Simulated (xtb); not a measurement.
# GFN2-xTB run of GaSbH4Se (SMILES [GaH2][SbH][SeH])

Aim: the vertical singlet–triplet gap of GaSbH4Se at GFN2-xTB, from 2 runs. 

Program for the calculation: xtb 6.7.1.

13 further runs of the same task are left out: 13 set aside as unsound or not needed.

## 1. The molecule

The species is GaSbH4Se (7 atoms), meant as a singlet with charge 0. As SMILES, `[GaH2][SbH][SeH]`. Geometry: a GFN2-xTB relaxation, a rough one for these elements and not checked as a minimum. This is one conformer, not always the lowest.

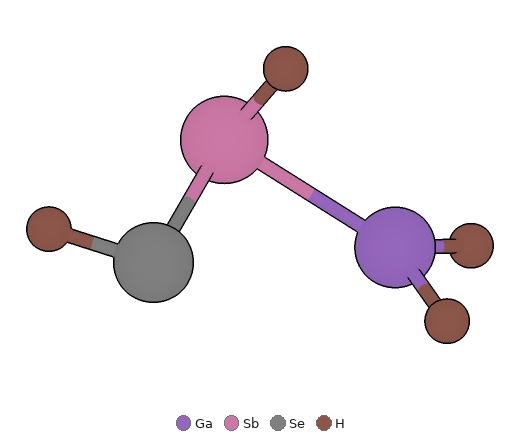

Viewed from a chosen angle; gallium purple, antimony pink, selenium grey, hydrogen brown.

## 2. Energy and gradient at GFN2-xTB

File .CHRG:

```
0
```

File .UHF:

```
0
```

File coord:

```
$coord
     -2.104625779518      1.428859717352     -1.618701603832  ga
     -0.652824787013     -1.279420175417      2.330013414402  sb
      3.504591584425     -2.258260513450      0.077592154677  se
     -5.073064267864      1.978958992231     -2.223621833586  h
     -0.478535346539      2.862840592502     -3.771685474879  h
      0.536984575574      1.547024291925      3.468422226399  h
      4.267455123675     -4.280021802404      1.737981116818  h
$end
```

The run is started by

```sh
$ xtb --json --grad -- coord | tee run.log
```

What it wrote, shortened:

```text
* xtb version 6.7.1
[...]
          :  # basis functions                  34          :
[...]
          :  # electrons                        18          :
[...]
          :  Hamiltonian                  GFN2-xTB          :
[...]
          :  net charge                          0          :
          :  unpaired electrons                  0          :
[...]
   *** convergence criteria satisfied after 14 iterations ***
[...]
         ::                     SUMMARY                     ::
         :::::::::::::::::::::::::::::::::::::::::::::::::::::
         :: total energy              -8.630381131918 Eh    ::
         :: gradient norm              0.000277932490 Eh/a0 ::
         :: HOMO-LUMO gap              3.161802041752 eV    ::
         ::.................................................::
         :: SCC energy                -8.647403354610 Eh    ::
         :: -> isotropic ES            0.025161042395 Eh    ::
         :: -> anisotropic ES          0.001854505649 Eh    ::
         :: -> anisotropic XC          0.000452557910 Eh    ::
         :: -> dispersion             -0.005645308561 Eh    ::
         :: repulsion energy           0.017022222692 Eh    ::
         :: add. restraining           0.000000000000 Eh    ::
         :: total charge              -0.000000000000 e     ::
         :::::::::::::::::::::::::::::::::::::::::::::::::::::
[...]
         9        2.0000           -0.3813404             -10.3768 (HOMO)
        10                         -0.2651463              -7.2150 (LUMO)
[...]
     #   Z          covCN         q      C6AA      α(0)
     1  31 ga       2.669     0.187   213.973    32.804
     2  51 sb       2.728     0.324   361.599    36.215
     3  34 se       1.818    -0.322   246.747    27.372
     4   1 h        0.875    -0.148     7.624     4.323
     5   1 h        0.881    -0.104     5.718     3.743
     6   1 h        0.931    -0.095     5.394     3.632
     7   1 h        0.925     0.158     1.340     1.810
[...]
     #   Z sym  total        # sym  WBO       # sym  WBO       # sym  WBO
 ---------------------------------------------------------------------------
     1  31 ga   2.478 --     2 sb   0.802     4 h    0.755     5 h    0.751
     2  51 sb   3.064 --     3 se   1.051     6 h    0.875     1 ga   0.802
                             5 h    0.168     4 h    0.148
     3  34 se   2.093 --     2 sb   1.051     7 h    0.945
     4   1 h    0.976 --     1 ga   0.755     2 sb   0.148
     5   1 h    0.989 --     1 ga   0.751     2 sb   0.168
     6   1 h    0.991 --     2 sb   0.875
     7   1 h    0.973 --     3 se   0.945
 ---------------------------------------------------------------------------
[...]
molecular dipole:
                 x           y           z       tot (Debye)
 q only:       -0.312      -0.832       1.091
   full:       -0.849      -0.640       1.377       4.422
molecular quadrupole (traceless):
[...]
          | TOTAL ENERGY               -8.630381131918 Eh   |
          | GRADIENT NORM               0.000277932490 Eh/α |
          | HOMO-LUMO GAP               3.161802041752 eV   |
           -------------------------------------------------
[...]
```

Standard error:

```text
normal termination of xtb
```

Wall time 0.042 s (1 thread of Intel Xeon Platinum 8259CL at 2.50GHz (Skylake/Cascade Lake), shared host).

## 3. The triplet, same level

File mol.coord:

```
$coord
     -2.104625779518      1.428859717352     -1.618701603832  ga
     -0.652824787013     -1.279420175417      2.330013414402  sb
      3.504591584425     -2.258260513450      0.077592154677  se
     -5.073064267864      1.978958992231     -2.223621833586  h
     -0.478535346539      2.862840592502     -3.771685474879  h
      0.536984575574      1.547024291925      3.468422226399  h
      4.267455123675     -4.280021802404      1.737981116818  h
$end
```

The run is started by

```sh
$ xtb mol.coord --grad --json -c 0 -u 2 > xtb.out
```

What it wrote, shortened:

```text
* xtb version 6.7.1
[...]
          :  # basis functions                  34          :
[...]
          :  # electrons                        18          :
[...]
          :  Hamiltonian                  GFN2-xTB          :
[...]
          :  net charge                          0          :
          :  unpaired electrons                  2          :
[...]
   *** convergence criteria satisfied after 17 iterations ***
[...]
         ::                     SUMMARY                     ::
         :::::::::::::::::::::::::::::::::::::::::::::::::::::
         :: total energy              -8.513666910912 Eh    ::
         :: gradient norm              0.079589329901 Eh/a0 ::
         :: HOMO-LUMO gap              0.246989024710 eV    ::
         ::.................................................::
         :: SCC energy                -8.530689133605 Eh    ::
         :: -> isotropic ES            0.022342024682 Eh    ::
         :: -> anisotropic ES          0.000028024423 Eh    ::
         :: -> anisotropic XC         -0.000916002901 Eh    ::
         :: -> dispersion             -0.005575572895 Eh    ::
         :: repulsion energy           0.017022222692 Eh    ::
         :: add. restraining           0.000000000000 Eh    ::
         :: total charge               0.000000000000 e     ::
         :::::::::::::::::::::::::::::::::::::::::::::::::::::
[...]
        10        0.9916           -0.2648150              -7.2060 (HOMO)
        11        0.0084           -0.2557384              -6.9590 (LUMO)
[...]
     #   Z          covCN         q      C6AA      α(0)
     1  31 ga       2.669     0.193   213.829    32.793
     2  51 sb       2.728     0.298   363.254    36.297
     3  34 se       1.818    -0.342   247.454    27.411
     4   1 h        0.875    -0.124     6.515     3.996
     5   1 h        0.881    -0.092     5.327     3.613
     6   1 h        0.931    -0.104     5.694     3.731
     7   1 h        0.925     0.171     1.259     1.755
[...]
molecular dipole:
                 x           y           z       tot (Debye)
 q only:       -0.453      -0.735       0.918
   full:       -1.036      -0.349       1.058       3.867
molecular quadrupole (traceless):
[...]
          | TOTAL ENERGY               -8.513666910912 Eh   |
          | GRADIENT NORM               0.079589329901 Eh/α |
          | HOMO-LUMO GAP               0.246989024710 eV   |
           -------------------------------------------------
[...]
```

Standard error:

```text
normal termination of xtb
```

Wall time 0.046 s (1 thread of Intel Xeon Platinum 8259CL at 2.50GHz (Skylake/Cascade Lake), shared host).

## 4. Outcome

Level: GFN2-xTB.

```
                                        quantity          value
                           singlet: total energy    -8.63038 Eh
                          singlet: dipole moment         4.42 D
                            singlet: HOMO energy      -10.38 eV
                            singlet: LUMO energy       -7.21 eV
                          singlet: HOMO–LUMO gap        3.16 eV
                      singlet: dispersion energy  -14.82 kJ/mol
               singlet: largest force on an atom     0.010 eV/Å
         singlet: mean polarisability (D4 model)    109.9 bohr³
                           triplet: total energy    -8.51367 Eh
                          triplet: dipole moment         3.87 D
            triplet: HOMO energy (partly filled)       -7.21 eV
                            triplet: LUMO energy       -6.96 eV
                      triplet: dispersion energy  -14.64 kJ/mol
               triplet: largest force on an atom     3.173 eV/Å
         triplet: mean polarisability (D4 model)    109.6 bohr³
vertical energy of the triplet above the singlet       3.176 eV
```

In words: The method runs without spin polarisation, so open shells lack the exchange term that lowers high spin: such gaps come out too high and can have the wrong sign. At this shape the triplet lies 3.18 eV (73 kcal/mol) above the singlet. Mulliken charges (singlet) run from -0.32 on Se3 to +0.32 on Sb2. Mulliken charges (triplet) run from -0.34 on Se3 to +0.30 on Sb2.
